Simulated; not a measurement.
## Run report: SnH$_{6}$SO, geometry relaxation (part 1 of 2)

System: SnH$_{6}$SO.
Method: RKS PBE/def2-SVP.

The input holds or restrains some coordinates. It belongs to a series of runs on one base structure; here: pulled along the bonds that form and break, towards end A. Figures and captions count atoms from 1; the log counts them from 0 in places.

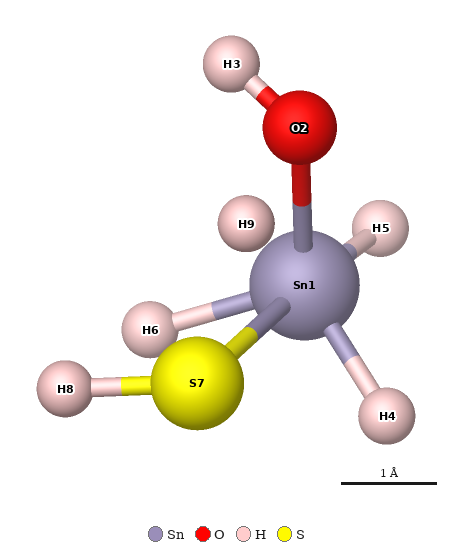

Figure 1. The starting structure (ball-and-stick view, seen at a tilt; atoms are numbered from 1 in the order of the input). Sticks mark near contacts.

Results in brief:

- outcome: converged under the restraints of the input
- total energy: −18798.6144 eV
- mean-field energy: −18798.6144 eV
- largest force (length of the vector) at the end, held atoms and coordinates included: 0.979 eV/Å
- hardware: 2 threads of Arm Neoverse V2, 24 GiB of memory available, shared host
- wall time: 14 s (CPU time 26 s)
- peak memory: 0.12 GiB

Input:
```yaml
crystal:
  periodic: [false, false, false]
  atoms:
    - { symbol: Sn, position_ang: [0.0, 0.0, 0.0] }
    - { symbol: O, position_ang: [0.0, 0.0, 2.31] }
    - { symbol: H, position_ang: [-0.9095, -0.2814, 2.6471] }
    - { symbol: H, position_ang: [1.6408, 0.0, -0.5794] }
    - { symbol: H, position_ang: [-0.8195, 1.4198, -0.5794] }
    - { symbol: H, position_ang: [-0.8195, -1.4198, -0.5794] }
    - { symbol: S, position_ang: [1.4301, -2.1716, 0.864] }
    - { symbol: H, position_ang: [0.645, -3.3249, 0.7468] }
    - { symbol: H, position_ang: [0.7327, -1.1126, 2.0831] }
basis:
  gaussian: { orbitals: def2-SVP }
hamiltonian:
  xc: pbe
relax:
  f_tol: 0.15
  max_steps: 25
  restrain:
    - { distance: [0, 6], at: 3.64, k: 30.0 }
    - { distance: [8, 1], at: 2.21, k: 30.0 }
    - { distance: [0, 1], at: 1.96, k: 30.0 }
    - { distance: [8, 6], at: 1.4, k: 30.0 }
output:
  orbitals: {}
```

Command:
```bash
dft run input.yaml --threads 2 --pin off --max-ram 3072MiB --backend cpu --events-out ev --progress --plain --runs-dir out
```

Output:
```
The last accepted step is kept in [file] (removed where the run ends without a failure and the disk answers)
Engine: dft, aarch64-unknown-linux-gnu
Functional definition: PBE
  parameter kappa = 0.804
  parameter beta = 0.06672455060314922
  exchange = pbe_x(kappa = kappa, mu = beta*pi^2/3)
  correlation = pbe_c(beta = beta)
987 factors; their error is unknown
mean field evaluation 1: about -18792.1803 eV, gradient 5.1e1 eV
mean field evaluation 2: about -18749.3620 eV, gradient 1.4e2 eV
mean field evaluation 4: about -18796.9651 eV, gradient 1.1e1 eV
mean field evaluation 8: about -18797.3795 eV, gradient 1.9e-1 eV
mean field evaluation 16: about -18797.3504 eV, gradient 8.4e-5 eV
mean field -18797.35036188 eV, -690.7898844975 hartree, gradient 1.9e-5 eV, S^2 0.000000; 0 other end points of the search recorded, 0 dependent functions left out
the calculation of the forces begins
reference -18797.35040139 eV, -690.7898859492 hartree; 26, 26 occupied and 62, 62 virtual orbitals, 987 factors
relax step   1: F+E_penalty+E_count = -18797.35036188 eV  Δ(F+E_penalty+E_count) = +0.000e0 eV  max|allowed force component| = 1.230e0 eV/Å  E_restraint = 26.97955929 eV  max|allowed force component, restraints' pulls added| = 2.766e1 eV/Å  Δτ_max = 0.0000 Å  (27 SCF iters, accepted)
  distance Sn 0 - S 6 = 2.7400 Å
  distance H 8 - O 1 = 1.3514 Å
  distance Sn 0 - O 1 = 2.3100 Å
  distance H 8 - S 6 = 1.7590 Å
these checks for a lower state are left out or cut short: starts, cluster_reference, orbital_swaps, neighbouring_geometries, increment
987 factors; their error is unknown
mean field -18797.42181556 eV, -690.7925103719 hartree, gradient 5.4e-6 eV, S^2 0.000000; 0 other end points of the search recorded, 0 dependent functions left out
the calculation of the forces begins
reference -18797.42185526 eV, -690.7925118306 hartree; 26, 26 occupied and 62, 62 virtual orbitals, 987 factors
relax step   2: F+E_penalty+E_count = -18797.42181556 eV  Δ(F+E_penalty+E_count) = -7.145e-2 eV  max|allowed force component| = 2.985e0 eV/Å  E_restraint = 11.35768795 eV  max|allowed force component, restraints' pulls added| = 1.929e1 eV/Å  Δτ_max = 0.1926 Å  (33 SCF iters, accepted)
  distance Sn 0 - S 6 = 3.0672 Å
  distance H 8 - O 1 = 1.6451 Å
  distance Sn 0 - O 1 = 2.2156 Å
  distance H 8 - S 6 = 1.6113 Å
these checks for a lower state are left out or cut short: starts, cluster_reference, orbital_swaps, neighbouring_geometries, increment
987 factors; their error is unknown
mean field evaluation 32: about -18797.6508 eV, gradient 1.5e-4 eV
mean field -18797.65079824 eV, -690.8009253301 hartree, gradient 2.0e-5 eV, S^2 0.000000; 0 other end points of the search recorded, 0 dependent functions left out
the calculation of the forces begins
reference -18797.65083806 eV, -690.8009267934 hartree; 26, 26 occupied and 62, 62 virtual orbitals, 987 factors
relax step   3: F+E_penalty+E_count = -18797.65079824 eV  Δ(F+E_penalty+E_count) = -2.290e-1 eV  max|allowed force component| = 3.682e0 eV/Å  E_restraint = 3.26593064 eV  max|allowed force component, restraints' pulls added| = 8.903e0 eV/Å  Δτ_max = 0.1948 Å  (31 SCF iters, accepted)
  distance Sn 0 - S 6 = 3.2842 Å
  distance H 8 - O 1 = 1.9614 Å
  distance Sn 0 - O 1 = 2.1136 Å
  distance H 8 - S 6 = 1.4755 Å
these checks for a lower state are left out or cut short: starts, cluster_reference, orbital_swaps, neighbouring_geometries, increment
987 factors; their error is unknown
mean field -18798.13660940 eV, -690.8187785609 hartree, gradient 1.0e-5 eV, S^2 0.000000; 0 other end points of the search recorded, 0 dependent functions left out
the calculation of the forces begins
reference -18798.13664906 eV, -690.8187800182 hartree; 26, 26 occupied and 62, 62 virtual orbitals, 987 factors
relax step   4: F+E_penalty+E_count = -18798.13660940 eV  Δ(F+E_penalty+E_count) = -4.858e-1 eV  max|allowed force component| = 2.424e0 eV/Å  E_restraint = 0.31303292 eV  max|allowed force component, restraints' pulls added| = 2.930e0 eV/Å  Δτ_max = 0.1949 Å  (31 SCF iters, accepted)
  distance Sn 0 - S 6 = 3.5104 Å
  distance H 8 - O 1 = 2.1817 Å
  distance Sn 0 - O 1 = 2.0165 Å
  distance H 8 - S 6 = 1.4089 Å
these checks for a lower state are left out or cut short: starts, cluster_reference, orbital_swaps, neighbouring_geometries, increment
987 factors; their error is unknown
mean field -18798.53396154 eV, -690.8333809826 hartree, gradient 9.1e-6 eV, S^2 0.000000; 0 other end points of the search recorded, 0 dependent functions left out
the calculation of the forces begins
reference -18798.53400130 eV, -690.8333824438 hartree; 26, 26 occupied and 62, 62 virtual orbitals, 987 factors
relax step   5: F+E_penalty+E_count = -18798.53396154 eV  Δ(F+E_penalty+E_count) = -3.974e-1 eV  max|allowed force component| = 1.343e0 eV/Å  E_restraint = 0.01403493 eV  max|allowed force component, restraints' pulls added| = 5.413e-1 eV/Å  Δτ_max = 0.1942 Å  (29 SCF iters, accepted)
  distance Sn 0 - S 6 = 3.6326 Å
  distance H 8 - O 1 = 2.2110 Å
  distance Sn 0 - O 1 = 1.9893 Å
  distance H 8 - S 6 = 1.3956 Å
these checks for a lower state are left out or cut short: starts, cluster_reference, orbital_swaps, neighbouring_geometries, increment
987 factors; their error is unknown
mean field -18798.58250197 eV, -690.8351648106 hartree, gradient 2.5e-5 eV, S^2 0.000000; 0 other end points of the search recorded, 0 dependent functions left out
the calculation of the forces begins
reference -18798.58254194 eV, -690.8351662792 hartree; 26, 26 occupied and 62, 62 virtual orbitals, 987 factors
relax step   6: F+E_penalty+E_count = -18798.58250197 eV  Δ(F+E_penalty+E_count) = -4.854e-2 eV  max|allowed force component| = 1.145e0 eV/Å  E_restraint = 0.01563175 eV  max|allowed force component, restraints' pulls added| = 3.203e-1 eV/Å  Δτ_max = 0.2000 Å  (27 SCF iters, accepted)
  distance Sn 0 - S 6 = 3.6445 Å
  distance H 8 - O 1 = 2.2039 Å
  distance Sn 0 - O 1 = 1.9880 Å
  distance H 8 - S 6 = 1.3858 Å
these checks for a lower state are left out or cut short: starts, cluster_reference, orbital_swaps, neighbouring_geometries, increment
987 factors; their error is unknown
mean field -18798.60572186 eV, -690.8360181258 hartree, gradient 5.5e-6 eV, S^2 0.000000; 0 other end points of the search recorded, 0 dependent functions left out
the calculation of the forces begins
reference -18798.60576217 eV, -690.8360196072 hartree; 26, 26 occupied and 62, 62 virtual orbitals, 987 factors
relax step   7: F+E_penalty+E_count = -18798.60572186 eV  Δ(F+E_penalty+E_count) = -2.322e-2 eV  max|allowed force component| = 1.082e0 eV/Å  E_restraint = 0.01750579 eV  max|allowed force component, restraints' pulls added| = 2.237e-1 eV/Å  Δτ_max = 0.1040 Å  (26 SCF iters, accepted)
  distance Sn 0 - S 6 = 3.6445 Å
  distance H 8 - O 1 = 2.2006 Å
  distance Sn 0 - O 1 = 1.9883 Å
  distance H 8 - S 6 = 1.3839 Å
these checks for a lower state are left out or cut short: starts, cluster_reference, orbital_swaps, neighbouring_geometries, increment
987 factors; their error is unknown
mean field evaluation 64: about -18798.4480 eV, gradient 7.2e0 eV
mean field -18798.60241508 eV, -690.8358966039 hartree, gradient 2.3e-5 eV, S^2 0.000000; 0 other end points of the search recorded, 0 dependent functions left out
the calculation of the forces begins
reference -18798.60245582 eV, -690.8358981008 hartree; 26, 26 occupied and 62, 62 virtual orbitals, 987 factors
relax step   8: F+E_penalty+E_count = -18798.60241508 eV  Δ(F+E_penalty+E_count) = +3.307e-3 eV  max|allowed force component| = 1.153e0 eV/Å  E_restraint = 0.01612042 eV  max|allowed force component, restraints' pulls added| = 7.401e-1 eV/Å  Δτ_max = 0.1278 Å  (27 SCF iters, rejected (line search))
  distance Sn 0 - S 6 = 3.6459 Å
  distance H 8 - O 1 = 2.2115 Å
  distance Sn 0 - O 1 = 1.9910 Å
  distance H 8 - S 6 = 1.3912 Å
these checks for a lower state are left out or cut short: starts, cluster_reference, orbital_swaps, neighbouring_geometries, increment
987 factors; their error is unknown
mean field -18798.61432674 eV, -690.8363343494 hartree, gradient 8.6e-6 eV, S^2 0.000000; 0 other end points of the search recorded, 0 dependent functions left out
the calculation of the forces begins
reference -18798.61436723 eV, -690.8363358373 hartree; 26, 26 occupied and 62, 62 virtual orbitals, 987 factors
relax step   9: F+E_penalty+E_count = -18798.61432674 eV  Δ(F+E_penalty+E_count) = -8.605e-3 eV  max|allowed force component| = 9.666e-1 eV/Å  E_restraint = 0.01682867 eV  max|allowed force component, restraints' pulls added| = 9.040e-2 eV/Å  Δτ_max = 0.0639 Å  (26 SCF iters, accepted)
```

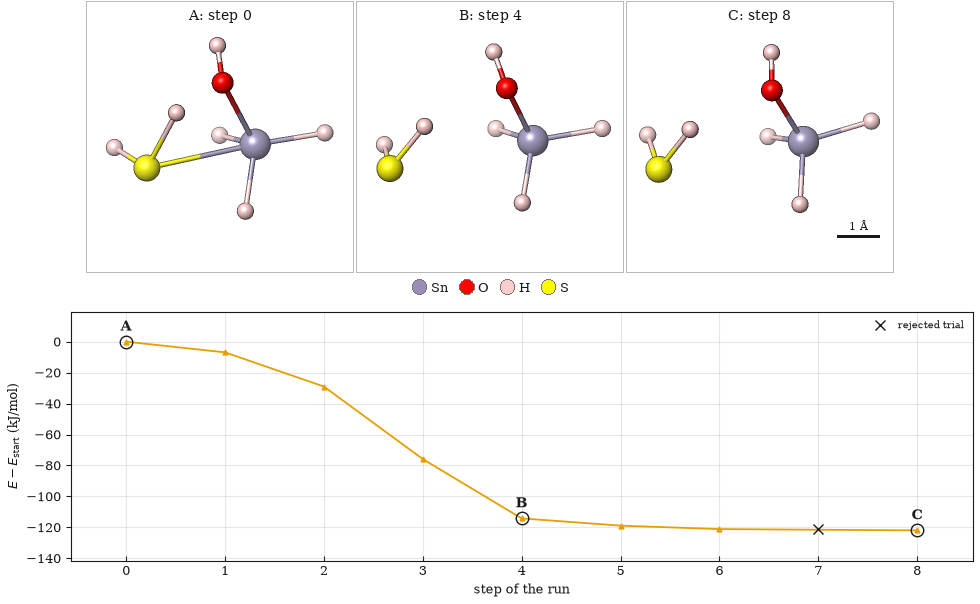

Figure 2. Frames of the restrained relaxation (ball-and-stick view, seen at a tilt) above the curves, on which the letters mark them (the first geometry is step 0 here and step 1 in the log).
